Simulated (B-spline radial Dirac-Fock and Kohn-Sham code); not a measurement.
Bk³⁺ ([Rn] 5f7 7p1), which is not the ground configuration. Method: the impulse approximation on Dirac–Fock orbitals (average of configuration) (computed with a B-spline radial atomic code). Open shells are averaged over j.

Before looking at the plot, say what to expect. Its caption: Compton profiles of the subshells 6s1/2, 6p1/2 and 7p3/2, per electron.

6s1/2: J(0) = 0.486, half width 0.76 a.u., ⟨p⟩ = 2.57 a.u.; 6p1/2: J(0) = 0.328, half width 1.3 a.u., ⟨p⟩ = 2.65 a.u.; 7p3/2: J(0) = 0.882, half width 0.50 a.u., ⟨p⟩ = 0.894 a.u. Of these the tallest at pz = 0 is 7p3/2.

Here it is:

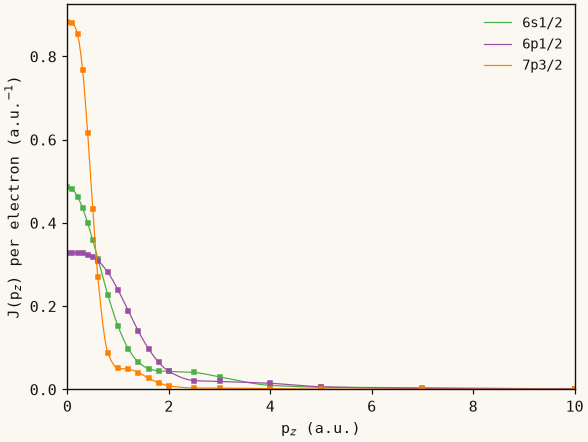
